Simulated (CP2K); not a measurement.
**BClF (SMILES F[B]Cl): IPEA1-xTB**

Aim: the energy difference between two shapes of BClF at IPEA1-xTB, from 2 runs. 

Program for the calculation: CP2K 2026.2.

2 further runs of the same task are left out: 1 that didn't finish, 1 set aside as unsound or not needed.

## 1. The structure to begin with

BClF: 3 atoms, total charge 0, spin state doublet. SMILES: `F[B]Cl`. Geometry: relaxed at GFN2-xTB.

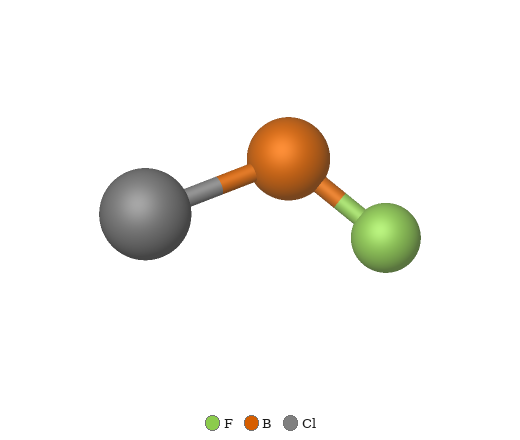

Viewed from a chosen angle; fluorine green, boron orange, chlorine grey.

## 2. Energy and gradient at IPEA1-xTB

Contents of molecule.xyz:

```xyz
3

F      0.525930     1.064250     0.395700
B     -0.391190     0.306940    -0.178100
Cl    -0.134740    -1.371190    -0.217610
```

Contents of run.inp:

```
&GLOBAL
 PROJECT run
 RUN_TYPE ENERGY_FORCE
 PRINT_LEVEL MEDIUM
&END GLOBAL

&FORCE_EVAL
 METHOD Quickstep
 &DFT
  CHARGE 0
  MULTIPLICITY 2
  LSD T
  ! Quickstep
  &QS
   METHOD XTB
   EPS_DEFAULT 1.0E-10
   &XTB
    GFN_TYPE TBLITE
    &TBLITE
     METHOD IPEA1
    &END TBLITE
    CHECK_ATOMIC_CHARGES F
   &END XTB
  &END QS
  &POISSON
   PERIODIC NONE
   POISSON_SOLVER ANALYTIC
  &END POISSON
  &SCF
   SCF_GUESS ATOMIC
   EPS_SCF 1.0E-06
   MAX_SCF 150
   ADDED_MOS 8
   &DIAGONALIZATION
    ALGORITHM STANDARD
   &END DIAGONALIZATION
   &MIXING
    METHOD DIRECT_P_MIXING
    ALPHA 0.4
   &END MIXING
   &SMEAR ON
    METHOD FERMI_DIRAC
    ELECTRONIC_TEMPERATURE [K] 300
   &END SMEAR
  &END SCF
  ! extra output
  &PRINT
   &MOMENTS
    PERIODIC F
    REFERENCE COM
    MAX_MOMENT 1
   &END MOMENTS
   &MO ON
    ENERGIES T
    OCCUPATION_NUMBERS T
    NDIGITS 6
    &EACH
     QS_SCF 0
    &END EACH
    ADD_LAST NUMERIC
   &END MO
   &HIRSHFELD OFF
   &END HIRSHFELD
  &END PRINT
 &END DFT
 ! atoms, cell and kinds
 &SUBSYS
  ! vacuum box
  &CELL
   ABC [angstrom] 12.9 14.4 12.6
   PERIODIC NONE
  &END CELL
  &TOPOLOGY
   COORD_FILE_NAME molecule.xyz
   COORD_FILE_FORMAT XYZ
   &CENTER_COORDINATES
   &END CENTER_COORDINATES
  &END TOPOLOGY
 &END SUBSYS
 ! extra output
 &PRINT
  &FORCES ON
  &END FORCES
 &END PRINT
&END FORCE_EVAL
```

Started as:

```
$ OMP_NUM_THREADS=1 cp2k.psmp run.inp > run.out
```

Log:

```text
CP2K| version string:                                       CP2K version 2026.2
 CP2K| Input file name                                                   run.inp

 GLOBAL| Basis set file name                                           BASIS_SET
 GLOBAL| Potential file name                                           POTENTIAL
 GLOBAL| Coordinate file name                                       molecule.xyz
 GLOBAL| Method name                                                        CP2K
 GLOBAL| Project name                                                        run
 GLOBAL| Run type                                                   ENERGY_FORCE
 GLOBAL| FFT library                                                       FFTW3
 GLOBAL| Diagonalization library                                       ScaLAPACK
 GLOBAL| Global print level                                               MEDIUM
 GLOBAL| Total number of message passing processes                             1
 GLOBAL| Number of threads for this process                                    1
 GLOBAL| CPU model name                                                  UNKNOWN

 CELL| Volume [angstrom^3]:                                          2340.576000
 CELL| Vector a [angstrom]:      12.900     0.000     0.000   |a| =    12.900000
 CELL| Vector b [angstrom]:       0.000    14.400     0.000   |b| =    14.400000
 CELL| Vector c [angstrom]:       0.000     0.000    12.600   |c| =    12.600000
 CELL| Angle (b,c), alpha [degree]:                                    90.000000
 CELL| Angle (a,c), beta  [degree]:                                    90.000000
 CELL| Angle (a,b), gamma [degree]:                                    90.000000
 CELL| Numerically orthorhombic:                                             YES
 CELL| Periodicity                                                          NONE

 GENERATE|  Preliminary Number of Bonds generated:                             0
 GENERATE|  Achieved consistency in connectivity generation.

                  #####   #####        #     #   #     #       #
                 #     # #     #      #    ##### #     #   # #####  ####
                 #     # #           #       #   ###   #       #   #    #
                 #     #  #####     #        #   #  #  #   #   #   ######
                 #   # #       #   #         #   #   # #   #   #   #
                 #    #  #     #  #          #   #  #  # # #   #    #   #
                  #### #  #####  #           #   ###   ##  #   #     ###

                                   IPEA1-xTB
                                 Version 0.0

 xTB| Parameter file                                             xTB1_parameters
 xTB| Basis expansion STO-NG                                                   6
 xTB| Basis expansion STO-NG for Hydrogen                                      4
 xTB| Repulsive pair potential accuracy                               0.1000E-09
 xTB| Repulsive enhancement factor                                      0.000000
 xTB| Halogen interaction potential                                            T
 xTB| Halogen interaction potential cutoff radius                         20.000
 xTB| Nonbonded interactions                                                   F
 xTB| vdW potential type:                                              DFTD3(BJ)
 xTB| D3 Dispersion: Parameter                                         dftd3.dat
 xTB| Huckel constants ks kp kd                        1.850     2.250     2.000
 xTB| Huckel constants ksp k2sh                                  2.080     2.850
 xTB| Mataga-Nishimoto exponent                                            2.000
 xTB| Repulsion potential exponent                                         1.500
 xTB| Coordination number scaling kcn(s) kcn(p) kc     0.006    -0.003    -0.005
 xTB| Electronegativity scaling                                           -0.007
 xTB| Halogen potential scaling kxr kx2                          1.300     0.440
 xTB| SCC mixer:                                                       AUTO
 xTB| tblite accuracy:                                                 1.000E+00
 xTB| tblite SCC mixer damping:                                            0.400
 xTB| tblite SCC mixer iterations:                                           250
 xTB| tblite SCC mixer memory:                                               250
 xTB| tblite SCC mixer solver:                                         GVD
 xTB| tblite SCC mixer omega0:                                         1.000E-02
 xTB| tblite SCC mixer min weight:                                     1.000E+00
 xTB| tblite SCC mixer max weight:                                     1.000E+05
 xTB| tblite SCC mixer weight factor:                                  1.000E-02

 ATOMIC KIND INFORMATION

  1. Atomic kind: F                                     Number of atoms:       1

     Orbital Basis Set                                                 F _STO-9G

       Number of orbital shell sets:                                           3
       Number of orbital shells:                                               3
       Number of primitive Cartesian functions:                               21
       Number of Cartesian basis functions:                                    5
       Number of spherical basis functions:                                    5
       Norm type:                                                              3

     AE Potential information for                                       Fluorine
       Gaussian exponent of the core charge distribution:               3.858025
       Electronic configuration (s p d ...):                       2   5   0   0

  2. Atomic kind: B                                     Number of atoms:       1

     Orbital Basis Set                                                 B _STO-9G

       Number of orbital shell sets:                                           3
       Number of orbital shells:                                               3
       Number of primitive Cartesian functions:                               21
       Number of Cartesian basis functions:                                    5
       Number of spherical basis functions:                                    5
       Norm type:                                                              3

     AE Potential information for                                          Boron
       Gaussian exponent of the core charge distribution:               2.974420
       Electronic configuration (s p d ...):                       2   1   0   0

  3. Atomic kind: Cl                                    Number of atoms:       1

     Orbital Basis Set                                                 Cl_STO-6G

       Number of orbital shell sets:                                           3
       Number of orbital shells:                                               3
       Number of primitive Cartesian functions:                               16
       Number of Cartesian basis functions:                                   10
       Number of spherical basis functions:                                    9
       Norm type:                                                              3

     AE Potential information for                                       Chlorine
       Gaussian exponent of the core charge distribution:               2.040608
       Electronic configuration (s p d ...):                       2   5   0   0

 MOLECULE KIND INFORMATION

 All atoms are their own molecule, skipping detailed information

 TOTAL NUMBERS AND MAXIMUM NUMBERS

  Total number of            - Atomic kinds:                                   3
                             - Atoms:                                          3
                             - Shell sets:                                     9
                             - Shells:                                         9
                             - Primitive Cartesian functions:                 58
                             - Cartesian basis functions:                     20
                             - Spherical basis functions:                     19

  Maximum angular momentum of the orbital basis functions:                     2

 MODULE QUICKSTEP: ATOMIC COORDINATES IN ANGSTROM

   Atom Kind Element         X             Y             Z       Z(eff)     Mass
      1    1 F     9      6.908560      8.417720      6.606655   7.0000  18.9984
      2    2 B     5      5.991440      7.660410      6.032855   3.0000  10.8110
      3    3 Cl   17      6.247890      5.982280      5.993345   7.0000  35.4530

 SCF PARAMETERS         Density guess:                                    ATOMIC
                        --------------------------------------------------------
                        max_scf:                                             150
                        max_scf_history:                                       0
                        max_diis:                                              4
                        --------------------------------------------------------
                        eps_scf:                                        1.00E-06
                        eps_scf_history:                                0.00E+00
                        eps_diis:                                       1.00E-01
                        eps_eigval:                                     1.00E-05
                        --------------------------------------------------------
                        level_shift [a.u.]:                             0.000000
                        added MOs                                        10    8
                        --------------------------------------------------------
                        Mixing method:                           DIRECT_P_MIXING
                        --------------------------------------------------------
                        Smear method:                                FERMI_DIRAC
                        Electronic temperature [K]:                        300.0
                        Electronic temperature [a.u.]:                  9.50E-04
                        Accuracy threshold:                             1.00E-10
                        --------------------------------------------------------
                        No outer SCF

 PW_GRID| Information for grid number                                          1
 PW_GRID| Cutoff [a.u.]                                                      1.0
 PW_GRID| spherical cutoff:                                                   NO
 PW_GRID|   Bounds   1             -6       5                Points:          12
 PW_GRID|   Bounds   2             -7       7                Points:          15
 PW_GRID|   Bounds   3             -6       5                Points:          12
 PW_GRID| Volume element (a.u.^3)   7.312         Volume (a.u.^3)     15794.9900
 PW_GRID| Grid span                                                    FULLSPACE

 POISSON| Solver                                                        ANALYTIC
 POISSON| Periodicity                                                       NONE

 Extrapolation method: initial_guess

 Spin 1

 Number of electrons:                                                          9
 Number of occupied orbitals:                                                  9
 Number of molecular orbitals:                                                19

 Spin 2

 Number of electrons:                                                          8
 Number of occupied orbitals:                                                  8
 Number of molecular orbitals:                                                16

 Number of orbital functions:                                                 19
 Number of independent orbital functions:                                     19

 SCF WAVEFUNCTION OPTIMIZATION

  Step     Update method      Time    Convergence         Total energy    Change
  ------------------------------------------------------------------------------
     1 TBLite/Diag 0.40E+00    0.0     0.45973949        -9.3751562338 -9.38E+00
     2 TBLite/Diag 0.40E+00    0.0     0.65714643       -10.4993699395 -1.12E+00
     3 TBLite/Diag 0.40E+00    0.0     0.60112701       -11.2832124025 -7.84E-01
     4 TBLite/Diag 0.40E+00    0.0     0.01715784       -11.2946407389 -1.14E-02
     5 TBLite/Diag 0.40E+00    0.0     0.00409605       -11.2962902886 -1.65E-03
     6 TBLite/Diag 0.40E+00    0.0     0.00743321       -11.2985313738 -2.24E-03
     7 TBLite/Diag 0.40E+00    0.0     0.00541902       -11.2994837465 -9.52E-04
     8 TBLite/Diag 0.40E+00    0.0     0.00705837       -11.3000937047 -6.10E-04
     9 TBLite/Diag 0.40E+00    0.0     0.00112107       -11.3001029509 -9.25E-06
    10 TBLite/Diag 0.40E+00    0.0     0.00003957       -11.3001029155  3.54E-08
    11 TBLite/Diag 0.40E+00    0.0     0.00017141       -11.3001032093 -2.94E-07
    12 TBLite/Diag 0.40E+00    0.0     0.00000081       -11.3001032093 -8.24E-13

  *** SCF run converged in    12 steps ***

  Core Hamiltonian energy:                                    -11.36348468879494
  Repulsive potential energy:                                   0.04819506824649
  Electrostatic energy:                                         0.02169556378231
  Self-consistent dispersion energy:                            0.00000000000000
  Non-self consistent dispersion energy:                       -0.00052076793397
  Correction for halogen bonding:                               0.00000000000000
  Electronic entropic energy:                                  -0.00000024221268
  Fermi energy:                                                -0.37950508909919

  Total energy:                                               -11.30010320930354
  Total energy (extrapolated to T->0):                        -11.30010308819720

 MULLIKEN POPULATION ANALYSIS

 # Atom  Element  Kind  Atomic population (alpha,beta)   Net charge  Spin moment
      1   F          1           3.641675     3.491089    -0.132764     0.150585
      2   B          2           1.789236     1.082309     0.128455     0.706927
      3   Cl         3           3.569079     3.426612     0.004309     0.142467
 # Total charge and spin         8.999990     8.000010     0.000000

 TB_DIPOLE| Dipole type                                             non-periodic
 TB_DIPOLE| Ref. Point [Bohr]      12.08996555      13.16996518      11.67553951
 TB_DIPOLE| Moment [a.u.]          -0.22800608      -0.20366533      -0.14428127
 TB_DIPOLE| Moment [Debye]         -0.57953360      -0.51766559      -0.36672638
 TB_DIPOLE| Derivative [a.u.]       0.00000000       0.00000000       0.00000000

 MO| ALPHA EIGENVALUES AND OCCUPATION NUMBERS
 MO|
 MO|  Index      Eigenvalue [a.u.]        Eigenvalue [eV]             Occupation
 MO|      1              -1.062652             -28.916226               1.000000
 MO|      2              -1.005274             -27.354893               1.000000
 MO|      3              -0.665090             -18.098014               1.000000
[... 15 lines of this table left out ...]
 MO|     19               1.277241              34.755504               0.000000
 MO| Sum:                                                               8.999990
 MO| E(Fermi):           -0.379505 a.u.        -10.326859 eV

 MO| BETA EIGENVALUES AND OCCUPATION NUMBERS
 MO|
 MO|  Index      Eigenvalue [a.u.]        Eigenvalue [eV]             Occupation
 MO|      1              -1.048031             -28.518373               1.000000
 MO|      2              -0.996471             -27.115362               1.000000
 MO|      3              -0.651047             -17.715879               1.000000
[... 12 lines of this table left out ...]
 MO|     16              -0.011928              -0.324568               0.000000
 MO| Sum:                                                               8.000010
 MO| E(Fermi):           -0.379505 a.u.        -10.326859 eV

 ENERGY| Total FORCE_EVAL ( QS ) energy [hartree]            -11.300103209303542

 FORCES| Atomic forces [hartree/bohr]
 FORCES|   Atom     x               y               z               |f|
 FORCES|      1 -8.53610099E-03 -1.23903955E-02 -5.90582593E-03   1.61637156E-02
 FORCES|      2  8.21985874E-03 -4.64334274E-03  3.93335236E-03   1.02273149E-02
 FORCES|      3  3.16242249E-04  1.70337382E-02  1.97247357E-03   1.71504781E-02
 FORCES| Sum    -2.61292724E-17 -1.31838984E-16 -9.41087486E-17
 FORCES| Total atomic force                                       1.64075328E-16

 MEMORY| Estimated peak process memory [MiB]                                 143

 -------------------------------------------------------------------------------
 ----                             MULTIGRID INFO                            ----
 -------------------------------------------------------------------------------
 total grid count     :          3422              cutoff [a.u.]            1.00

 -------------------------------------------------------------------------------
 -                                                                             -
 -                                T I M I N G                                  -
 -                                                                             -
 -------------------------------------------------------------------------------
 SUBROUTINE                       CALLS  ASD         SELF TIME        TOTAL TIME
                                MAXIMUM       AVERAGE  MAXIMUM  AVERAGE  MAXIMUM
 CP2K                                 1  1.0    0.003    0.003    0.042    0.042
 qs_forces                            1  2.0    0.000    0.000    0.031    0.031
 qs_energies                          1  3.0    0.000    0.000    0.030    0.030
 scf_env_do_scf                       1  4.0    0.000    0.000    0.026    0.026
 scf_env_do_scf_inner_loop           12  5.0    0.001    0.001    0.025    0.025
 qs_scf_new_mos                      12  6.0    0.000    0.000    0.022    0.022
 cp_dbcsr_plus_fm_fm_t               28  7.9    0.000    0.000    0.015    0.015
 calculate_dm_sparse                 26  7.0    0.000    0.000    0.014    0.014
 dbcsr_multiply_generic              28  8.9    0.001    0.001    0.011    0.011
 make_m2s                            56  9.9    0.000    0.000    0.006    0.006
 qs_init_subsys                       1  2.0    0.002    0.002    0.005    0.005
 copy_dbcsr_to_fm                    48  7.4    0.000    0.000    0.004    0.004
 qs_diis_b_step                      11  7.0    0.000    0.000    0.004    0.004
 dbcsr_complete_redistribute        103  9.2    0.002    0.002    0.004    0.004
 copy_fm_to_dbcsr                    55  8.9    0.000    0.000    0.003    0.003
 -------------------------------------------------------------------------------

 -------------------------------------------------------------------------------
```

Run time: 0.3 s. Hardware: 1 thread of Arm Neoverse V1, shared host.

(Continued in part 2 of 2.)
